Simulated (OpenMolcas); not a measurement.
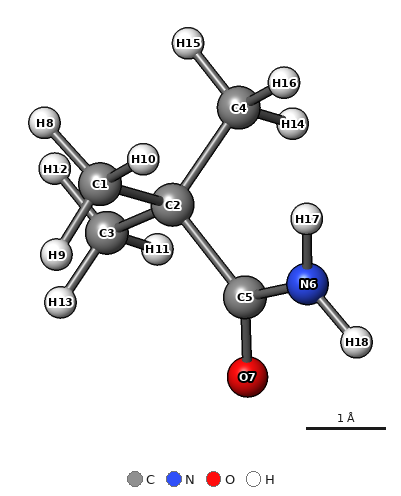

Fig. 1: The structure as given in the input (ball-and-stick view, seen at a tilt; atoms are numbered from 1 in the order of the input). Bond lengths as drawn: C–C 1.53 to 1.54 Å, C–H 1.09 Å, C–N 1.35 Å, C–O 1.21 Å and H–N 1.00 to 1.01 Å.

Single-point calculation, with input and output: C5H11NO (part 1 of 2)

System: C5H11NO (pivalamide), SMILES CC(C)(C)C(N)=O.
Method: CASPT2/ANO-S-VDZ (OpenMolcas 26.06).

The geometry comes from this level: GFN2-xTB.

## Input
```
* C5H11NO CASPT2
>>> EXPORT MOLCAS_PRINT=2
&GATEWAY
Coord = input.xyz
Basis = ANO-S-VDZ
Group = NoSym
RICD
&SEWARD
&RASSCF
FileOrb = $CurrDir/step2.RasOrb
Spin = 1
Nactel = 8 0 0
Inactive = 24
Ras2 = 7
OrbListing = Nothing
OrbAppear = Compact
&CASPT2
IPEA = 0.5
Imaginary = 0.2
```

## File input.xyz
```
18

C      0.919790     0.706550     0.997770
C      0.192160    -0.181940    -0.017220
C      1.214560    -1.027190    -0.777590
C     -0.804190    -1.103700     0.694640
C     -0.557880     0.696380    -1.028550
N     -1.493690     1.515980    -0.492520
O     -0.349170     0.674460    -2.220010
H      1.517080     0.088210     1.664890
H      1.584370     1.398640     0.485460
H      0.225080     1.283020     1.604980
H      0.713690    -1.645730    -1.517290
H      1.762740    -1.668350    -0.091260
H      1.917810    -0.385200    -1.301230
H     -1.351450    -1.700190    -0.031870
H     -0.269440    -1.779120     1.359490
H     -1.522340    -0.542930     1.289280
H     -1.683840     1.556190     0.491110
H     -2.015280     2.114910    -1.110060
```

Run on 1 thread of Arm Neoverse V2, 24 GiB of memory available, shared host.

Run as:
```bash
export MOLCAS_MEM=1860
pymolcas step15.inp > step15.log
```

## The program's output
```
--- Start Module: gateway ---

                                              &GATEWAY

                       available to each process: 1.9 GB of memory, 1 thread

++    Symmetry information:
      ---------------------

                    Character Table for C1

                             E
                    a        1  x, y, xy, Rz, z, xz, Ry, yz, Rx, I
--

++    Basis set information:
      ----------------------

      Basis set label: C.ANO-S...3S2P.

      Electronic valence basis set:
      ------------------
      Associated Effective Charge   6.000000 au
      Associated Actual Charge      6.000000 au
      Nuclear Model: Point charge

      Shell  nPrim  nBasis  Cartesian Spherical Contaminant
         s      10       3        X
         p       6       2        X

      Basis set label: N.ANO-S...3S2P.

      Electronic valence basis set:
      ------------------
      Associated Effective Charge   7.000000 au
      Associated Actual Charge      7.000000 au
      Nuclear Model: Point charge

      Shell  nPrim  nBasis  Cartesian Spherical Contaminant
         s      10       3        X
         p       6       2        X

      Basis set label: O.ANO-S...3S2P.

      Electronic valence basis set:
      ------------------
      Associated Effective Charge   8.000000 au
      Associated Actual Charge      8.000000 au
      Nuclear Model: Point charge

      Shell  nPrim  nBasis  Cartesian Spherical Contaminant
         s      10       3        X
         p       6       2        X

      Basis set label: H.ANO-S...2S.

      Electronic valence basis set:
      ------------------
      Associated Effective Charge   1.000000 au
      Associated Actual Charge      1.000000 au
      Nuclear Model: Point charge

      Shell  nPrim  nBasis  Cartesian Spherical Contaminant
         s       7       2        X
--

++    Molecular structure info:
      -------------------------

                    ************************************************
                    **** Cartesian Coordinates / bohr, angstrom ****
                    ************************************************

     Center  Label                x              y              z                     x              y              z
        1      C1               1.738151       1.335186       1.885512              0.919790       0.706550       0.997770
        2      C2               0.363130      -0.343817      -0.032541              0.192160      -0.181940      -0.017220
        3      C3               2.295186      -1.941108      -1.469432              1.214560      -1.027190      -0.777590
        4      C4              -1.519699      -2.085691       1.312679             -0.804190      -1.103700       0.694640
        5      C5              -1.054240       1.315967      -1.943678             -0.557880       0.696380      -1.028550
        6      N6              -2.822665       2.864787      -0.930728             -1.493690       1.515980      -0.492520
        7      O7              -0.659836       1.274545      -4.195211             -0.349170       0.674460      -2.220010
        8      H8               2.866866       0.166693       3.146186              1.517080       0.088210       1.664890
        9      H9               2.994025       2.643047       0.917386              1.584370       1.398640       0.485460
       10      H10              0.425340       2.424556       3.032973              0.225080       1.283020       1.604980
       11      H11              1.348679      -3.109979      -2.867263              0.713690      -1.645730      -1.517290
       12      H12              3.331096      -3.152725      -0.172456              1.762740      -1.668350      -0.091260
       13      H13              3.624136      -0.727923      -2.458968              1.917810      -0.385200      -1.301230
       14      H14             -2.553870      -3.212893      -0.060226             -1.351450      -1.700190      -0.031870
       15      H15             -0.509168      -3.362050       2.569064             -0.269440      -1.779120       1.359490
       16      H16             -2.876806      -1.025989       2.436386             -1.522340      -0.542930       1.289280
       17      H17             -3.181996       2.940773       0.928063             -1.683840       1.556190       0.491110
       18      H18             -3.808327       3.996601      -2.097709             -2.015280       2.114910      -1.110060

                    *************************************************
                    **** InterNuclear Distances / bohr, angstrom ****
                    *************************************************

     Atom centers         bohr        angstrom
   17 H17       6 N6      1.894729        1.002647
   18 H18       6 N6      1.901152        1.006046
   11 H11       3 C3      2.053306        1.086563
   13 H13       3 C3      2.053560        1.086697
   12 H12       3 C3      2.055060        1.087491
    9 H9        1 C1      2.055472        1.087709
   14 H14       4 C4
   10 H10       1 C1      2.055935        1.087954
   16 H16       4 C4      2.056070        1.088025
    8 H8        1 C1      2.056374        1.088186
   15 H15       4 C4
    7 O7        5 C5      2.286192        1.209801
    6 N6        5 C5      2.559733        1.354553
    3 C3        2 C2      2.889435        1.529023
    2 C2        1 C1      2.896319        1.532666
    4 C4        2 C2      2.896340        1.532677
    5 C5        2 C2      2.901080        1.535185
   18 H18      17 H17     3.265327        1.727937
   13 H13      11 H11     3.319428        1.756566
   10 H10       8 H8      3.327434        1.760802
   16 H16      15 H15     3.328737        1.761492
    9 H9        8 H8      3.334073        1.764316
   15 H15      14 H14     3.334099        1.764329
   16 H16      14 H14     3.334653        1.764622
   10 H10       9 H9      3.334905        1.764756
   13 H13      12 H12     3.345695        1.770465
   12 H12      11 H11     3.345711        1.770474
   18 H18       5 C5      3.846364        2.035408
   17 H17       5 C5      3.926097        2.077601
    8 H8        2 C2      4.078434        2.158214
   15 H15       2 C2      4.079091        2.158562
   11 H11       2 C2      4.081496        2.159834
   13 H13       2 C2      4.082799        2.160524
   12 H12       2 C2      4.088809        2.163705
   14 H14       2 C2      4.091608        2.165186
    9 H9        2 C2      4.092105        2.165449
   16 H16       2 C2      4.130150        2.185581
   10 H10       2 C2      4.130997        2.186029
   17 H17      10 H10     4.208325        2.226949
    7 O7        6 N6      4.226529        2.236583
   17 H17      16 H16     4.254807        2.251547
    7 O7        2 C2      4.581852        2.424612
    6 N6        2 C2      4.609899        2.439453
   18 H18       7 O7      4.660697        2.466335
    5 C5        3 C3      4.695967        2.484999
   12 H12       8 H8      4.716718        2.495980
    3 C3        1 C1      4.722292        2.498929
   15 H15      12 H12     4.723068        2.499340
    4 C4        3 C3      4.723811        2.499733
    5 C5        4 C4      4.731997        2.504065
    5 C5        1 C1      4.739253        2.507904
    4 C4        1 C1      4.758584        2.518134
   14 H14      11 H11     4.808320        2.544453
   13 H13       9 H9      4.812509        2.546670
   16 H16      10 H10     4.813143        2.547005
   15 H15       8 H8      4.917590        2.602277
   17 H17       2 C2      4.927394        2.607465
   11 H11       7 O7      5.002162        2.647030
   13 H13       7 O7      5.037541        2.665752
    8 H8        3 C3      5.106229        2.702100
   15 H15       3 C3      5.117902        2.708277
   11 H11       5 C5      5.120159        2.709472
   14 H14       5 C5      5.129022        2.714161
   13 H13       5 C5      5.131297        2.715366
    9 H9        5 C5      5.131791        2.715627
   10 H10       6 N6      5.143370        2.721754
   16 H16       6 N6      5.145729        2.723002
    7 O7        3 C3      5.148052        2.724232
   13 H13       1 C1      5.166030        2.733745
   11 H11       4 C4      5.171912        2.736858
   12 H12       4 C4      5.184052        2.743282
   12 H12       1 C1      5.187875        2.745305
   10 H10       4 C4      5.204317        2.754006
   14 H14       3 C3      5.207365        2.755619
   16 H16       1 C1      5.213102        2.758655
    9 H9        3 C3      5.215338        2.759838
   15 H15       1 C1      5.251829        2.779148
    8 H8        4 C4      5.260887        2.783941
   17 H17       1 C1      5.263314        2.785226
   16 H16       5 C5      5.290696        2.799716
   17 H17       4 C4      5.308154        2.808954
   10 H10       5 C5      5.308971        2.809387
    6 N6        1 C1      5.574220        2.949750
    6 N6        4 C4      5.589081        2.957614
--

            Nuclear Potential Energy            330.64122668 au

--- Stop Module: gateway /rc=_RC_ALL_IS_WELL_ ---

--- Start Module: seward ---

                                              &SEWARD

                       available to each process: 1.9 GB of memory, 1 thread

               SEWARD will generate:
                  Multipole Moment integrals up to order  2
                  Kinetic Energy integrals
                  Nuclear Attraction integrals (point charge)
                  One-Electron Hamiltonian integrals
                  Velocity integrals
                  Orbital angular momentum around ( -0.2625   0.3703  -0.7686 )
                  Velocity quadrupole around ( -0.2625   0.3703  -0.7686 )
                  RI decomposed two-electron repulsion integrals stored Cholesky style
                   - acCD auxiliary basis
                   - CD Threshold:   1.00E-04

                   Integrals are discarded if absolute value <: 1.00E-14
                   Integral cutoff threshold is set to       <: 1.00E-16

            Nuclear Potential Energy            330.64122668 au

      Basis set specifications :
      Symmetry species         a
      Basis functions           85

--- Stop Module: seward /rc=_RC_ALL_IS_WELL_ ---

--- Start Module: rasscf ---

                                              &RASSCF

                       available to each process: 1.9 GB of memory, 1 thread

      Header of the ONEINT file:
      --------------------------

      OrdInt status: non-squared

      Cartesian coordinates in angstrom:
      -----------------------------------------------------
      No.  Label        X            Y            Z
      -----------------------------------------------------
       1   C1         0.91979000   0.70655000   0.99777000
       2   C2         0.19216000  -0.18194000  -0.01722000
       3   C3         1.21456000  -1.02719000  -0.77759000
       4   C4        -0.80419000  -1.10370000   0.69464000
       5   C5        -0.55788000   0.69638000  -1.02855000
       6   N6        -1.49369000   1.51598000  -0.49252000
       7   O7        -0.34917000   0.67446000  -2.22001000
       8   H8         1.51708000   0.08821000   1.66489000
       9   H9         1.58437000   1.39864000   0.48546000
      10   H10        0.22508000   1.28302000   1.60498000
      11   H11        0.71369000  -1.64573000  -1.51729000
      12   H12        1.76274000  -1.66835000  -0.09126000
      13   H13        1.91781000  -0.38520000  -1.30123000
      14   H14       -1.35145000  -1.70019000  -0.03187000
      15   H15       -0.26944000  -1.77912000   1.35949000
      16   H16       -1.52234000  -0.54293000   1.28928000
      17   H17       -1.68384000   1.55619000   0.49111000
      18   H18       -2.01528000   2.11491000  -1.11006000
      -----------------------------------------------------
      Nuclear repulsion energy =  330.64122668

++    Wave function specifications:
      -----------------------------

      Number of closed shell electrons          48
      Number of electrons in active shells       8
      Max number of holes in RAS1 space          0
      Max nr of electrons in RAS3 space          0
      Number of inactive orbitals               24
      Number of active orbitals                  7
      Number of secondary orbitals              54
      Spin quantum number                      0.0
      State symmetry                             1
--

++    Orbital specifications:
      -----------------------

      Symmetry species                           1
                                                 a
      Frozen orbitals                            0
      Inactive orbitals                         24
      Active orbitals                            7
      RAS1 orbitals                              0
      RAS2 orbitals                              7
      RAS3 orbitals                              0
      Secondary orbitals                        54
      Deleted orbitals                           0
      Number of basis functions                 85
--

++    CI expansion specifications:
      ----------------------------

      Number of CSFs                           490
      Number of spin combinations              630
      Number of determinants                  1225
      Number of root(s) required                 1
      Root chosen for geometry opt.              1
      CI root used                               1

      highest root included in the CI            1
      max. size of the explicit Hamiltonian    200
--

++    Optimization specifications:
      ----------------------------
```

The OpenMolcas run behind this (18 atoms in its input) took 5.1 s of wall time on one thread of Arm Neoverse V2. The machine was shared with other jobs, which can slow a run.
